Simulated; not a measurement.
# What CSeS (built on the sites of a database entry of CSO) distorts into, part 4 of 4

Aim: this structure of CSeS (built on the sites of a database entry of CSO) is to be tested for unstable modes, and one is followed downhill.

DFT PBEsol, scalar-relativistic, plane waves, PAW.

So far. Step 5 (Energy along the mode, all amplitudes (two of the runs …): The lowest of the steps tried is at 0.14 Å, 0.285 meV/atom below the parent; the bottom of the well need not coincide with a step. Step 7 (The new phase in its own primitive cell): The largest force component left is 0.33 meV/Å and the pressure is 0.002 GPa, within the tolerances set. The cell now holds 28.67 Å³/atom.

The structure was built from a prototype and need not be the compound's stable phase.

## Step 8: Modes of the new phase, k-mesh 6×4×4 (continued)

Without the LO-TO term. Patterns of degenerate modes are one choice out of their space. Modes at Γ, with each element's share of the kinetic energy:

```csv
mode,frequency (cm⁻¹),symmetry,C %,S %,Se %
1,0.0,acoustic,10,26,64
2,0.0,acoustic,10,26,64
3,0.0,acoustic,10,26,64
4,17.4,A'',8,16,76
5,32.0,A',1,25,74
6,33.2,A',2,65,33
7,33.7,A'',4,74,22
8,38.8,A'',6,9,85
9,50.0,A'',5,84,11
10,50.3,A',9,67,24
11,327.6,A',88,9,3
12,334.2,A'',89,8,3
13,336.8,A'',88,9,3
14,346.4,A',90,7,2
15,507.1,A',4,62,34
16,508.9,A'',4,62,34
17,1422.0,A',86,12,2
18,1427.9,A'',86,12,2
```

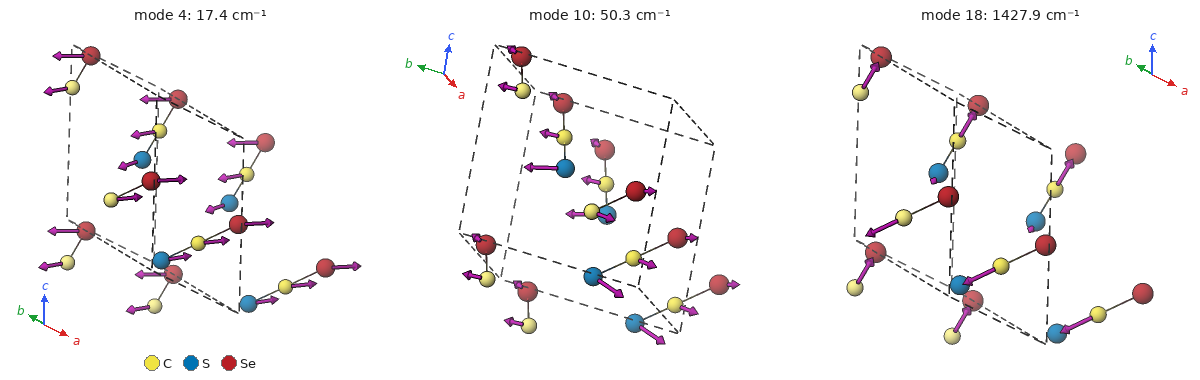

Displacement patterns of modes 4, 10 and 18 at Γ; arrows are exaggerated. 2×1×1 cells are drawn. Some periodic images of atoms are drawn too.

Optical modes at the zone centre, without and with the macroscopic field of the longitudinal modes; each column is sorted by frequency, so a row need not hold one and the same mode. Modes with and without the field, by row:

```csv
rank among optical modes,no field (cm⁻¹),"q along (1, 0, 0) (cm⁻¹)","q along (0, 1, 0) (cm⁻¹)","q along (0, 0, 1) (cm⁻¹)"
1,17.4,17.4,18.7,17.4
2,32,32,32,32.2
3,33.2,33.4,33.2,33.3
4,33.7,33.7,33.7,33.7
5,38.8,38.8,40.1,38.8
6,50,50,50.1,50
7,50.3,50.6,50.3,51.2
8,327.6,330,327.6,329.1
9,334.2,334.2,334.2,334.2
10,336.8,336.8,339.8,336.8
11,346.4,346.8,346.4,347.6
12,507.1,507.2,507.1,507.2
13,508.9,508.9,509,508.9
14,1422,1428,1422,1428
15,1428,1435,1445,1453
```

Born charge (rows field, columns displacement) (e), principal values of the symmetric part by kind of site:

| atom | atoms with these values | low | middle | high | mean |
| --- | --- | --- | --- | --- | --- |
| C1 | 2 | -0.51 | -0.40 | 3.58 | 0.89 |
| S3 | 2 | -1.91 | 0.14 | 0.19 | -0.53 |
| Se5 | 2 | -1.36 | 0.05 | 0.23 | -0.36 |

In full for Se5:

```
-0.06  0.29 -0.53
 0.33 -0.26  0.44
-0.52  0.56 -0.77
```

High-frequency dielectric tensor:

```
3.08 0.00 0.83
0.00 3.51 0.00
0.83 0.00 4.59
```

Static dielectric tensor (ions relaxed, fixed cell):

```
3.25 0.00 1.00
0.00 4.53 0.00
1.00 0.00 5.11
```

Transverse modes. Infrared lines, with heights relative to the strongest:

| position (cm⁻¹) | lines merged | relative intensity |
| --- | --- | --- |
| 17 | 1 | 0.0 |
| 32 | 1 | 0.0 |
| 33 | 1 | 0.0 |
| 34 | 1 | 0.0 |
| 39 | 1 | 0.1 |
| 50 | 2 | 0.1 |
| 328 | 1 | 2.0 |
| 334 | 1 | 0.0 |
| 337 | 1 | 1.4 |
| 346 | 1 | 0.9 |
| 507 | 1 | 0.1 |
| 509 | 1 | 0.0 |
| 1422 | 1 | 100 |
| 1428 | 1 | 33 |

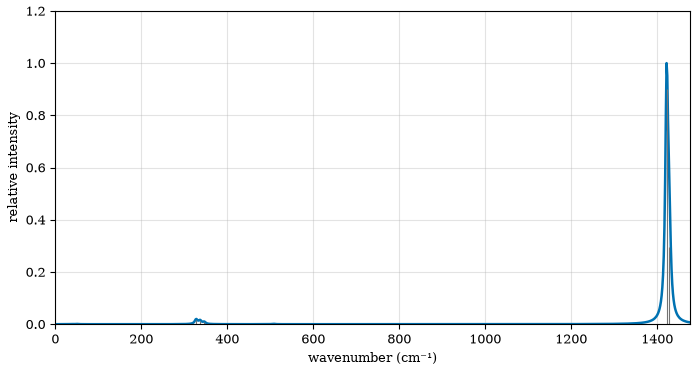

The infrared spectrum, broadened with Lorentzians of width 8 cm⁻¹; bars mark the lines.

Activity x (w_L - w)^4 (n + 1)/w, 532 nm, 300 K; the tensors are static ones, while 532 nm light lies above the computed direct gap, where resonance would change the heights; modes without the macroscopic field alone. Raman lines, with heights relative to the strongest:

| position (cm⁻¹) | lines merged | relative intensity |
| --- | --- | --- |
| 17 | 1 | 5.1 |
| 32 | 1 | 100 |
| 33 | 1 | 42 |
| 34 | 1 | 30 |
| 39 | 1 | 4.4 |
| 50 | 2 | 28 |
| 328 | 1 | 0.0 |
| 334 | 1 | 0.0 |
| 337 | 1 | 0.0 |
| 346 | 1 | 0.0 |
| 507 | 1 | 6.0 |
| 509 | 1 | 0.9 |
| 1422 | 1 | 0.2 |
| 1428 | 1 | 0.1 |

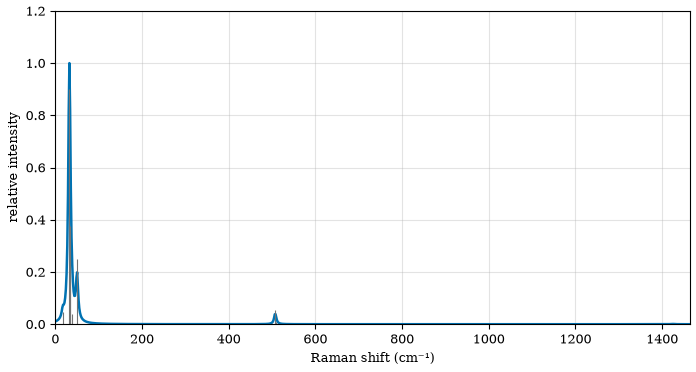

The Raman spectrum, broadened with Lorentzians of width 6 cm⁻¹; bars mark the lines.

Before it was imposed, the acoustic sum rule was missed by 6.0e-5 eV/Å² and the charge sum rule by 0.0044 e. Small misses are needed for a sound result but don't prove that mesh and cutoff are converged. The lowest optical mode is real, 17.4 cm⁻¹.

The log warns of the k mesh: “the force constants stand on the 6×4×4 k-mesh, whose period is 11.92 times the interband length at k = (-0.5000, 0.0000, 0.0000), direct gap 2.196 eV, under 14: take them and everything formed from them as unconverged”.

## Step 9: The phases reached

The phases reached along the modes that were followed are set side by side.

Energies are those of the first relaxation, on the mesh of the frozen mode; space group, volume and gap are those of the last relaxation. Phases, by row:

| mode frozen in | space group | energy from parent (meV/atom) | volume (Å³/atom) | gap on mesh (eV) | lowest zone-centre optical mode (cm⁻¹) | largest shift (Å) |
| --- | --- | --- | --- | --- | --- | --- |
| parent | R3m | 0 | 29.45 | 2.54 | – | – |
| q = (0, -0.5, -0.5), 26i cm⁻¹ | Pc | -11.79 | 28.67 | 2.196 | 17.4 | 0.899 |

## Step 10: Results

```
unstable mode of the parent                                                      : q = (0, -0.5, -0.5), 26i cm⁻¹
depth at the lowest point sampled                                                : 0.285 meV/atom
largest atomic shift at that point                                               : 0.14 Å
space group reached (within 0.01 Å)                                              : Pc
energy gained over the parent (first relaxation, on the mesh of the frozen mode) : 11.8 meV/atom
volume per atom, phase reached                                                   : 28.7 Å³
gap on the k-mesh, phase reached                                                 : 2.20 eV
lowest optical zone-centre mode, phase reached                                   : 17.4 cm⁻¹
highest optical mode at the zone centre (no LO-TO term), phase reached           : 1428 cm⁻¹
```

**Reading.** Along this mode the structure falls into Pc, 11.8 meV/atom below the parent. At the parent's cell the well is 0.285 meV/atom deep on the steps tried, with its lowest point at a shift of 0.14 Å. Relaxing atoms and cell changes the gain by +11.50 meV/atom against the lowest step (energies at zero smearing). Most of the total comes from this relaxation. The new phase has no imaginary mode at the zone centre of its cell; other wavevectors were not checked. How so shallow a well moves with the k mesh was not tested. Each path keeps the symmetry of its pattern, so a lower phase may lie along a pattern not tried. With the field response the log warns that the k mesh is coarse for the force constants too, so the frequencies may not be converged. The q mesh stands for a supercell only 9.0 Å across, so branches between the solved wavevectors are rough. The program warns that the interpolation holds no quadrupole term, so branches close to Γ can be off in this crystal. The starting cell was built on a prototype and not taken from a measurement, so the phase need not exist.

Cost of the run (DFPT phonons and Raman tensors, PBEsol, CSeS, 6 atoms, k-mesh 6×4×4, cutoff 420 eV): 16 min of wall time on 4 threads of Arm Neoverse V1, shared host.

[Logs are printed without paths, hosts, clocks, repeated set-up lines and the standing remarks that a program may print on its own settings, such as how far it seeks lower states.]

[Hosts, paths, dates, database ids (printed as entryN), source tags and the programs' standing remarks are cut or masked in the printed files.]
